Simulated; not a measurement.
# Stack of 2H-WSTe under Hf2CO2 MXene, shifted by a third of the diagonal in a perpendicular field

Aim: how the stack of 2H-WSTe under Hf2CO2 MXene, shifted by a third of the diagonal screens a field along its normal, and what the field does to its bands. A positive field points along +c.

Main program and level: unnamed code; plane-wave DFT, PBE-D3(BJ), built-in PAW.

### 1. Starting point

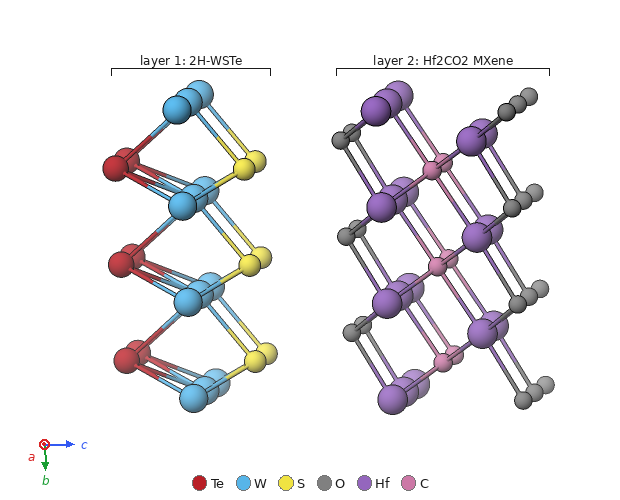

Start, viewed from the side, with the c axis across the page; tellurium red, tungsten blue, sulfur yellow, oxygen grey, hafnium purple, carbon pink. 2×3×1 cells are drawn. Bonds to atoms that aren't drawn are left out. Some periodic images of atoms are drawn too.

The cell holds 8 atoms: 1 Te, 1 W, 1 S, 2 O, 2 Hf and 1 C. Its edges and angles: a = 3.327 Å, b = 3.327 Å, c = 54.217 Å, α = 90.0°, β = 90.0°, γ = 120.0°. Regions: layer 1: 2H-WSTe, 3 atoms (1 Te, 1 W and 1 S); layer 2: Hf2CO2 MXene, 5 atoms (2 O, 2 Hf and 1 C). Vacuum lies along c.

### 2. Relaxing the slab

The starting cell is a guess, so the in-plane lattice and the atoms are relaxed first, with the slab cut off from its images along the normal.

input.yaml reads:

```yaml
crystal:
  lattice:
    - [3.327, 0.0, 0.0]
    - [-1.6635, 2.8812665184, 0.0]
    - [0.0, 0.0, 54.2165969895]
  atoms:
    - { symbol: Te, position: [0.3333333333, 0.6666666667, 0.3928686266] }
    - { symbol: W, position: [0.0, 0.0, 0.4315307495] }
    - { symbol: S, position: [0.3333333333, 0.6666666667, 0.461365183] }
    - { symbol: O, position: [0.6666666667, 0.3333333333, 0.5157765656] }
    - { symbol: Hf, position: [0.0, 0.0, 0.5375175395] }
    - { symbol: C, position: [0.3333333333, 0.6666666667, 0.5614539695] }
    - { symbol: Hf, position: [0.6666666667, 0.3333333333, 0.5853903994] }
    - { symbol: O, position: [0.0, 0.0, 0.6071313734] }
  periodic: [true, true, false]
kpoints:
  mp_grid: { grid: [12, 12, 1] }
hamiltonian:
  xc: pbe
  dispersion: d3bj
scf:
  occupations: { method: fermi_dirac, width: 0.05 }
  convergence: { dr2_threshold: 1.0e-09 }
relax:
  f_tol: 0.004
  max_steps: 90
  cell: {}
output:
  write_potential: true
  write_density: true
  volumetric_format: npy
```

Started as:

```
$ dft run input.yaml --threads 2 --pin off --max-ram 3072MiB --backend cpu --events-out ev --progress --plain --runs-dir out
```

Numbers of over 12 decimals in the logs are rounded to 6 here.

Log:

```text
Warning: relax.cell: scf.convergence.dr2_threshold = 1e-9 eV is looser than the 1.71204562893e-10 eV advised for a relaxation that steers and ends on the stress (1e-10 eV for each atom of the cell: 8, times the square of relax.cell.stress_2d_tol = 0.05 N/m over 21.6 Å (the atoms' height at the walk's start and 5 Å past either face), 2.313e-2 GPa, over a crystal's default 0.05). What an SCF threshold leaves in a stress goes as its square root, and in the free energy as the threshold itself, and one threshold admits the most on a small cell: [figures from the program's tests cut] Set scf.convergence.dr2_threshold to 1.71204562893e-10 eV or tighter. [rest of the remark cut]
Engine: dft, x86_64-unknown-linux-gnu
Pseudopotentials: kind: paw
Pseudopotential: Te, paw, valence charge 16, recommended cutoff 420 eV (normal), Te.paw
Pseudopotential: W, paw, valence charge 14, recommended cutoff 420 eV (normal), W.paw
Pseudopotential: S, paw, valence charge 6, recommended cutoff 420 eV (normal), S.paw
Pseudopotential: O, paw, valence charge 6, recommended cutoff 420 eV (normal), O.paw
Pseudopotential: Hf, paw, valence charge 26, recommended cutoff 420 eV (normal), Hf.paw
Pseudopotential: C, paw, valence charge 4, recommended cutoff 420 eV (normal), C.paw
Functional definition: PBE
  parameter kappa = 0.804
  parameter beta = 0.066725
  exchange = pbe_x(kappa = kappa, mu = beta*pi^2/3)
  correlation = pbe_c(beta = beta)
Crystal: 8 atoms, lattice volume = 519.719 Å³
Basis set: ecut = 420 eV, 10297 PW (Γ), exchange–correlation on 48×48×750 points (8 copies of the dense FFT grid, shifted against one another)
Bands: 63, of which v1, the nominal top of the filled ones, is band 52 counted from 1 (51 counted from 0)
Symmetry: 6 space group operations
Space group: P3m1 (ITA 156), of the structure as read, at distance tolerance 8.0e-5 Å
k-points: 19 of 144 (time reversal used)
Non-local potential: Te, projectors of the file, l = 0: 2, l = 1: 2, l = 2: 2, l = 3: 2
Non-local potential: W, projectors of the file, l = 0: 3, l = 1: 2, l = 2: 2, l = 3: 1
Non-local potential: S, projectors of the file, l = 0: 2, l = 1: 2, l = 2: 2
Non-local potential: O, projectors of the file, l = 0: 2, l = 1: 2, l = 2: 1
Non-local potential: Hf, projectors of the file, l = 0: 3, l = 1: 2, l = 2: 2, l = 3: 3
Non-local potential: C, projectors of the file, l = 0: 2, l = 1: 2, l = 2: 1
PAW form: soft (Blöchl's): semilocal exchange-correlation on the pseudo side does not see the compensation charge
PAW one-centre angular grid: Te, 590 points (default); XC on 64 Gauss nodes
PAW one-centre angular grid: W, 590 points (default); XC on 64 Gauss nodes
PAW one-centre angular grid: S, 110 points (default); XC on 64 Gauss nodes
PAW one-centre angular grid: O, 110 points (default); XC on 64 Gauss nodes
PAW one-centre angular grid: Hf, 590 points (default); XC on 64 Gauss nodes
PAW one-centre angular grid: C, 110 points (default); XC on 64 Gauss nodes
Initial density: superposition of atomic densities (neutral atoms: chi_scale 0, normalization atom), corrected by the library's trained network
Initial wavefunctions: pseudopotential atomic-orbital guess
Functional: x = pbe(κ = 0.804, μ = 0.219515), c = pbe(β = 0.066725)
SCF iter   1: F=—  HF=-51103.755769 eV  |F-HF|=—  |Δ(HF+E_count)|=         —  Δρ=3.51e-3  dr2=7.50e-1  ethr=1.77e-3  ⟨swp⟩=13.6  Hψ=7557  notcnv=0  defer=12
preconditioner: auto → Resta (q_TF=auto, 2.087 Å⁻¹)  ε∞=2.5  [insulator: Δε(μ)=0.827 eV  Ē_g=11.269 eV  σ=0.050 eV  W_gap=1.00  n_scr=36 (ndim 8)  ℏωp=13.6 eV  f_vac=0.725  D(μ)=0.00/eV (n_scr^D=0)  ε∞_Penn≈2.5  vacuum switching on, ρ_ref=9.2e-3 e/Å³]
SCF iter   2: F=—  HF=-51104.260595 eV  |F-HF|=—  |Δ(HF+E_count)|=   5.05e-1  Δρ=9.82e-3  dr2=4.44e1  ethr=7.21e-4  ⟨swp⟩=4.6  Hψ=2222  notcnv=0  defer=63  recentre
preconditioner: auto → LDOS  [metal: Δε(μ)=0.044 eV  Ē_g=11.697 eV  σ=0.050 eV  W_gap=0.21  n_scr=36 (ndim 8)  ℏωp=13.6 eV  f_vac=0.725  D(μ)=5.48/eV (n_scr^D=22)  β→1.0]
SCF iter   3: F=—  HF=-51103.744496 eV  |F-HF|=—  |Δ(HF+E_count)|=   5.16e-1  Δρ=2.82e-3  dr2=5.89e-1  ethr=7.21e-4  ⟨swp⟩=4.4  Hψ=1994  notcnv=0  defer=57
SCF iter   4: F=—  HF=-51103.719073 eV  |F-HF|=—  |Δ(HF+E_count)|=   2.54e-2  Δρ=1.93e-3  dr2=2.98e-1  ethr=5.67e-4  ⟨swp⟩=2.6  Hψ=1630  notcnv=0  defer=59
SCF iter   5: F=—  HF=-51103.703479 eV  |F-HF|=—  |Δ(HF+E_count)|=   1.56e-2  Δρ=8.68e-4  dr2=1.84e-1  ethr=2.87e-4  ⟨swp⟩=2.7  Hψ=1579  notcnv=0  defer=72
SCF iter   6: F=—  HF=-51103.695075 eV  |F-HF|=—  |Δ(HF+E_count)|=   8.40e-3  Δρ=6.14e-4  dr2=9.64e-2  ethr=1.77e-4  ⟨swp⟩=2.4  Hψ=1673  notcnv=0  defer=74
SCF iter   7: F=—  HF=-51103.689091 eV  |F-HF|=—  |Δ(HF+E_count)|=   5.98e-3  Δρ=3.51e-4  dr2=4.25e-2  ethr=9.27e-5  ⟨swp⟩=1.8  Hψ=1218  notcnv=0  defer=74
SCF iter   8: F=—  HF=-51103.687326 eV  |F-HF|=—  |Δ(HF+E_count)|=   1.77e-3  Δρ=2.23e-4  dr2=1.74e-3  ethr=4.09e-5  ⟨swp⟩=1.7  Hψ=1255  notcnv=0  defer=74
SCF iter   9: F=—  HF=-51103.687439 eV  |F-HF|=—  |Δ(HF+E_count)|=   1.13e-4  Δρ=1.38e-4  dr2=2.29e-4  ethr=1.67e-6  ⟨swp⟩=2.8  Hψ=2255  notcnv=0  defer=76
SCF iter  10: F=—  HF=-51103.687403 eV  |F-HF|=—  |Δ(HF+E_count)|=   3.57e-5  Δρ=6.70e-5  dr2=1.12e-4  ethr=2.20e-7  ⟨swp⟩=3.3  Hψ=2380  notcnv=0  defer=76
SCF iter  11: F=—  HF=-51103.687391 eV  |F-HF|=—  |Δ(HF+E_count)|=   1.25e-5  Δρ=2.76e-5  dr2=1.04e-5  ethr=1.08e-7  ⟨swp⟩=2.9  Hψ=1951  notcnv=0  defer=76
SCF iter  12: F=—  HF=-51103.687422 eV  |F-HF|=—  |Δ(HF+E_count)|=   3.15e-5  Δρ=7.56e-6  dr2=2.31e-7  ethr=9.96e-9  ⟨swp⟩=3.1  Hψ=2279  notcnv=0  defer=76
SCF iter  13: F=—  HF=-51103.687114 eV  |F-HF|=—  |Δ(HF+E_count)|=   3.08e-4  Δρ=3.67e-6  dr2=1.93e-6  ethr=2.22e-10  ⟨swp⟩=3.9  Hψ=2838  notcnv=0  defer=76
SCF iter  14: F=—  HF=-51103.687114 eV  |F-HF|=—  |Δ(HF+E_count)|=   8.32e-9  Δρ=1.36e-6  dr2=3.09e-7  ethr=2.22e-10  ⟨swp⟩=2.4  Hψ=1530  notcnv=0  defer=76
SCF iter  15: F=—  HF=-51103.687114 eV  |F-HF|=—  |Δ(HF+E_count)|=  9.75e-10  Δρ=3.59e-7  dr2=1.81e-8  ethr=2.22e-10  ⟨swp⟩=1.7  Hψ=1369  notcnv=0  defer=76
SCF iter  16: F=—  HF=-51103.687114 eV  |F-HF|=—  |Δ(HF+E_count)|=   4.10e-9  Δρ=4.08e-7  dr2=1.39e-9  ethr=1.74e-11  ⟨swp⟩=2.7  Hψ=2138  notcnv=0  defer=76
SCF iter  17: F=-51103.687114 eV  HF=-51103.687114 eV  |F-HF|=7.64e-10  |Δ(HF+E_count)|=  5.02e-10  Δρ=1.39e-7  dr2=1.02e-10  ethr=1.00e-12  ⟨swp⟩=12.8  Hψ=10936  notcnv=0
SCF 1 converged in 17 iterations: F = -51103.687114 eV  dr2 = 1.02e-10
[...]
relax step   5: F+E_penalty+E_count = -51105.09213561 eV  Δ(F+E_penalty+E_count) = -4.514e-2 eV  max|allowed force component| = 1.075e-1 eV/Å  Δτ_max = 0.1950 Å  P = +0.032 N/m  Ω = 505.164 Å³  energy of the carried Pulay correction = +6.257e-3 eV  fix = [c, alpha, beta]  reactions: c +0.000 N/m  (15 SCF iters, accepted)
relax step   6: F+E_penalty+E_count = -51105.09266656 eV  Δ(F+E_penalty+E_count) = -5.309e-4 eV  max|allowed force component| = 1.859e-2 eV/Å  Δτ_max = 0.0345 Å  P = +0.003 N/m  Ω = 505.796 Å³  energy of the carried Pulay correction = +5.982e-3 eV  fix = [c, alpha, beta]  reactions: c +0.000 N/m  (12 SCF iters, accepted)
relax step   7: F+E_penalty+E_count = -51105.09279174 eV  Δ(F+E_penalty+E_count) = -1.252e-4 eV  max|allowed force component| = 7.236e-3 eV/Å  Δτ_max = 0.0129 Å  P = +0.007 N/m  Ω = 505.778 Å³  energy of the carried Pulay correction = +5.989e-3 eV  fix = [c, alpha, beta]  reactions: c +0.000 N/m  (11 SCF iters, accepted)
relax step   8: F+E_penalty+E_count = -51105.09279712 eV  Δ(F+E_penalty+E_count) = -5.374e-6 eV  max|allowed force component| = 2.224e-3 eV/Å  Δτ_max = 0.0003 Å  P = +0.001 N/m  Ω = 505.770 Å³  energy of the carried Pulay correction = +5.993e-3 eV  fix = [c, alpha, beta]  reactions: c +0.000 N/m  (7 SCF iters, accepted)
relax step   9: F+E_penalty+E_count = -51105.08743176 eV  Δ(F+E_penalty+E_count) = +5.365e-3 eV  max|allowed force component| = 2.250e-3 eV/Å  Δτ_max = 0.0000 Å  P = -0.096 N/m  Ω = 505.770 Å³  fix = [c, alpha, beta]  reactions: c -0.000 N/m  stress off target by 9.55e-2 N/m on what of the cell is left free  SCF on the basis re-selected at this cell (its energy is not comparable with the rows above)  (7 SCF iters)
relax step  10: F+E_penalty+E_count = -51105.08752939 eV  Δ(F+E_penalty+E_count) = -9.763e-5 eV  max|allowed force component| = 8.747e-4 eV/Å  Δτ_max = 0.0006 Å  P = +0.003 N/m  Ω = 505.576 Å³  energy of the carried Pulay correction = +8.681e-5 eV  fix = [c, alpha, beta]  reactions: c +0.000 N/m  (8 SCF iters, accepted)
iter 1 solved again at ethr=3.07e-7 eV; its pass at ethr=3.10e-3 eV (dr2=3.19e-4 eV) is discarded
SCF iter   1: F=—  HF=-51105.087812 eV  |F-HF|=—  |Δ(HF+E_count)|=         —  Δρ=1.76e-6  dr2=1.41e-8  ethr=3.07e-7  ⟨swp⟩=6.8  Hψ=13510  notcnv=0
eigensolver tolerance schedule: the retry pair's looser diagonalisation over-reported the residual by 22582.15 of it (diagonalisation noise at an unbounded share of the residual, at the tolerance the schedule requests for it); recorded, not acted on — ethr = c·dr2/N_el stays at c = 1.0e-1
SCF iter   2: F=—  HF=-51105.087456 eV  |F-HF|=—  |Δ(HF+E_count)|=   3.56e-4  Δρ=1.09e-6  dr2=2.44e-8  ethr=1.36e-11  ⟨swp⟩=7.8  Hψ=6386  notcnv=0
SCF iter   3: F=—  HF=-51105.087456 eV  |F-HF|=—  |Δ(HF+E_count)|=   1.86e-9  Δρ=6.93e-7  dr2=4.88e-9  ethr=1.36e-11  ⟨swp⟩=3.0  Hψ=1573  notcnv=0
SCF iter   4: F=—  HF=-51105.087456 eV  |F-HF|=—  |Δ(HF+E_count)|=  3.20e-10  Δρ=5.28e-7  dr2=1.75e-9  ethr=4.69e-12  ⟨swp⟩=2.8  Hψ=1671  notcnv=0
SCF iter   5: F=—  HF=-51105.087456 eV  |F-HF|=—  |Δ(HF+E_count)|=  2.69e-10  Δρ=2.69e-7  dr2=1.02e-9  ethr=1.00e-12  ⟨swp⟩=21.2  Hψ=12854  notcnv=0
SCF iter   6: F=-51105.087456 eV  HF=-51105.087456 eV  |F-HF|=4.37e-11  |Δ(HF+E_count)|=  1.82e-10  Δρ=7.89e-8  dr2=4.96e-11  ethr=1.00e-12  ⟨swp⟩=11.1  Hψ=8572  notcnv=0
SCF 11 converged in 6 iterations: F = -51105.087456 eV  dr2 = 4.96e-11
relax step  11: F+E_penalty+E_count = -51105.08745553 eV  Δ(F+E_penalty+E_count) = +7.386e-5 eV  max|allowed force component| = 8.771e-4 eV/Å  Δτ_max = 0.0000 Å  P = +0.002 N/m  Ω = 505.576 Å³  fix = [c, alpha, beta]  reactions: c +0.000 N/m  stress off target by 1.81e-3 N/m on what of the cell is left free  SCF on the basis re-selected at this cell (its energy is not comparable with the rows above)  (6 SCF iters)
basis re-selected at this cell: Δ(F+E_penalty+E_count) = +7.386e-5 eV, ΔP = -0.001 N/m vs the last step (what re-selecting the basis moved, of the pressure what is left beyond the Pulay correction that the steps carried, after the strain that the cell walked since its last selection, with what the two solves' SCF thresholds leave and, on support functions, any second-order correction that the steps lacked; it is no m [...]
WARN: The output density's exchange-correlation potential varies sharply where the density is thin. Do not read a vacuum level from v_tot or v_xc, or from such a field of the output density. On a cell that repeats whose density bears no net charge and no dipole along the vacuum's axis use v_es (v_loc + v_h of the components); under efield.dipole_correction with no amplitude use v_es + v_field, which holds any externa [...]
SCF converged after 6 iterations
Free energy (F): -51105.087456 eV
Harris-Foulkes:  -51105.087456 eV  (|F-HF|=4.37e-11)
Internal energy: -51105.087453 eV  (E = F + TS)
E sigma→0 (E₀):  -51105.087454 eV
Entropy (-TS):   -0.000003 eV (-0.000 meV/atom)
Fermi energy:    -4.198933 eV
--- Per-component energies (eV) ---
  E_band       = -2431.085969
  E_kinetic    = 2022.872638
  E_local      = -993117.225884  (includes V_loc(G=0)·N_el)
  E_nonlocal   = -2644.666739
  E_hartree    = 495130.799055
  E_xc         = -1285.706209
  E_vxc        = -1212.950532  (∫ρ·V_xc dr)
  E_paw        = -28095.512892  (= ΣΔE_a)
  E_vpaw       = 2259.280694  (= ΣTr[D̂ρ^β])
  E_aug_tail   = 0.004642  (compensation charges beyond the density's cutoff)
  E_ewald      = 476886.682557
  E_disp       = -2.334620  (pairwise vdW)
  E_smearing   = -0.000003  (= −TS)
  E_closure    = 0.000000  (closes the sum)
  Σ components = -51105.087456   (vs F -51105.087456, Δ=0.00e0)
--- Forces (eV/Å), atoms counted from 1 ---
  atom   1  Te    -0.00000000    -0.00000000    -0.00006503
  atom   2  W      0.00000000    -0.00000000    -0.00087704
  atom   3  S      0.00000000     0.00000000     0.00082906
  atom   4  O      0.00000000    -0.00000000    -0.00052391
  atom   5  Hf     0.00000000     0.00000000     0.00005457
  atom   6  C     -0.00000000    -0.00000000     0.00041088
  atom   7  Hf    -0.00000000     0.00000000     0.00046668
  atom   8  O      0.00000000    -0.00000000    -0.00029447
  max |Σ_I F_I| component: 7.37e-7 eV/Å
--- 2D stress c σ (N/m, compression-positive) ---
        0.001813       0.000000       0.000000
        0.000000       0.001813      -0.000000
        0.000000      -0.000000       0.000000
  P = ½ c Tr σ = 0.0018 N/m
--- Band table (eV; the first three rows and the last of 19) ---
  k-point 0: bands = [... 48 lower, -5.6705, -4.8544, -4.6683, -4.6683, -2.4376, -2.4376, -2.0927, -2.0927, ... 7 higher]
  k-point 1: bands = [... 48 lower, -5.7715, -5.2702, -4.9242, -4.8977, -2.4848, -2.2066, -2.1176, -2.0224, ... 7 higher]
  k-point 2: bands = [... 48 lower, -5.9198, -5.6791, -5.3776, -5.2016, -2.8685, -2.8053, -2.1087, -2.1005, ... 7 higher]
  k-point 18: bands = [... 48 lower, -7.0961, -7.0601, -7.0482, -5.2207, -3.3588, -2.5023, -2.0978, -1.4757, ... 7 higher]
  the weakly bound empty levels are not read free of the cell's end (no_gap_told)
--- Relaxed structure (9 steps of the walk, 9 accepted, 2 SCFs on fresh bases) ---
  F+E_penalty+E_count = -51105.08745553 eV   max|allowed force component| = 8.771e-4 eV/Å   (the final SCF, on the basis selected at the relaxed cell)
  cell:  # Å, volume = 505.5765 Å³
    - [3.281421, 0.0, 0]
    - [-1.640711, 2.841794, 0]
    - [0, 0, 54.2165969895]
  atoms:
    - { symbol: Te, position: [0.333333, 0.666667, 0.401488] }
    - { symbol: W, position: [-6.547845819506938e-18, -3.238150488543884e-17, 0.437254] }
    - { symbol: S, position: [0.333333, 0.666667, 0.464922] }
    - { symbol: O, position: [0.666667, 0.333333, 0.515553] }
    - { symbol: Hf, position: [-2.8916811608528017e-17, -3.238150488543957e-17, 0.532533] }
    - { symbol: C, position: [0.333333, 0.666667, 0.557846] }
    - { symbol: Hf, position: [0.666667, 0.333333, 0.583158] }
    - { symbol: O, position: [-3.2815915645973924e-17, -3.238150488543928e-17, 0.600280] }
```

Elapsed: 16 min, on 2 threads of Intel Xeon at 2.50GHz (Skylake/Cascade Lake), shared host; peak memory 1.2 GiB; 31 min of CPU time.

The steps of the relaxation:

| step | energy less that of the first step (eV) | largest force component (eV/Å) | volume (Å³) |
| --- | --- | --- | --- |
| 1 | 0.0000 | 4.3548 | 519.72 |
| 2 | -1.1535 | 2.2927 | 509.59 |
| 3 | -1.3515 | 0.2386 | 515.09 |
| 4 | -1.3599 | 0.1870 | 514.30 |
| 5 | -1.4050 | 0.1075 | 505.16 |
| 6 | -1.4056 | 0.0186 | 505.80 |
| 7 | -1.4057 | 0.0072 | 505.78 |
| 8 | -1.4057 | 0.0022 | 505.77 |
| 9* | -1.4003 | 0.0022 | 505.77 |
| 10 | -1.4004 | 0.0009 | 505.58 |
| 11* | -1.4003 | 0.0009 | 505.58 |

Relaxation steps marked * repeat the geometry before them on a plane-wave basis chosen anew for their cell, so energy and pressure can jump there.

Forces are held to the 6 operations that the run works with; a distortion that breaks them can't arise in this run.

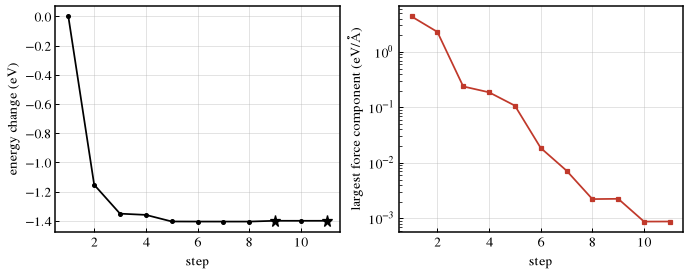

Energy and largest force along the relaxation. Stars mark steps on a basis chosen anew.

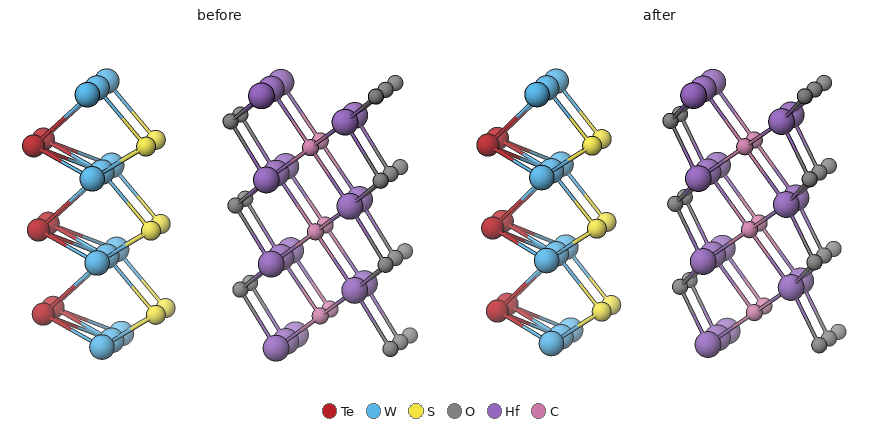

Before and after, at one scale. Bonds to atoms that aren't drawn are left out.

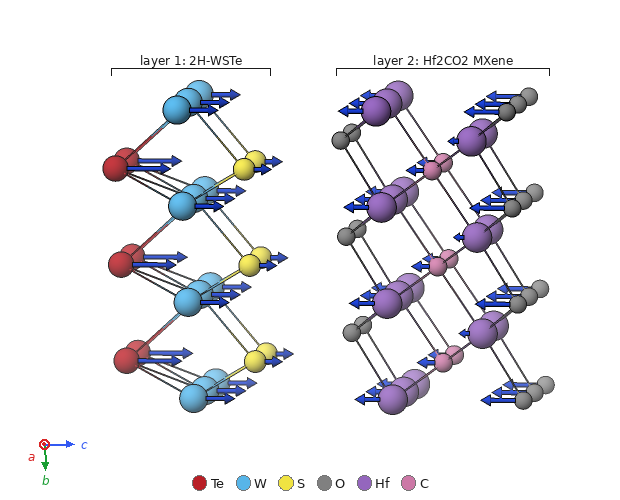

Displacements in the relaxation, exaggerated, measured against the changing cell; the longest in the cell stands for 0.47 Å. Bonds to atoms that aren't drawn are left out. 2×3×1 cells are drawn. Some periodic images of atoms are drawn too.

| cell as run | before | after | change |
| --- | --- | --- | --- |
| a (Å) | 3.327 | 3.281 | -1.4 % |
| b (Å) | 3.327 | 3.281 | -1.4 % |

The atoms that moved most (Å, along periodic axes as changes of fractional coordinates times the final cell, across vacuum about the mean position):

| atom | dx | dy | dz | length |
| --- | --- | --- | --- | --- |
| Te1 | 0.000 | 0.000 | 0.467 | 0.467 |
| O8 | 0.000 | 0.000 | -0.371 | 0.371 |
| W2 | 0.000 | 0.000 | 0.310 | 0.310 |
| Hf5 | 0.000 | 0.000 | -0.270 | 0.270 |
| C6 | 0.000 | 0.000 | -0.196 | 0.196 |
| S3 | 0.000 | 0.000 | 0.193 | 0.193 |
| Hf7 | 0.000 | 0.000 | -0.121 | 0.121 |
| O4 | 0.000 | 0.000 | -0.012 | 0.012 |

The lattice constant a goes from 3.327 to 3.281 Å.

[end of part 1 of 2]

[Logs are printed without paths, hosts, clocks, repeated set-up lines and the standing remarks that a program may print on its own settings, such as how far it seeks lower states.]

[Hosts, paths, dates, database ids (printed as entryN), source tags and the programs' standing remarks are cut or masked in the printed files.]

[Maps of the electrostatic potential energy from the program leave out the sawtooth potential of an applied field or a dipole correction, so their vacuum need not be flat; planar profiles and work functions include it.]
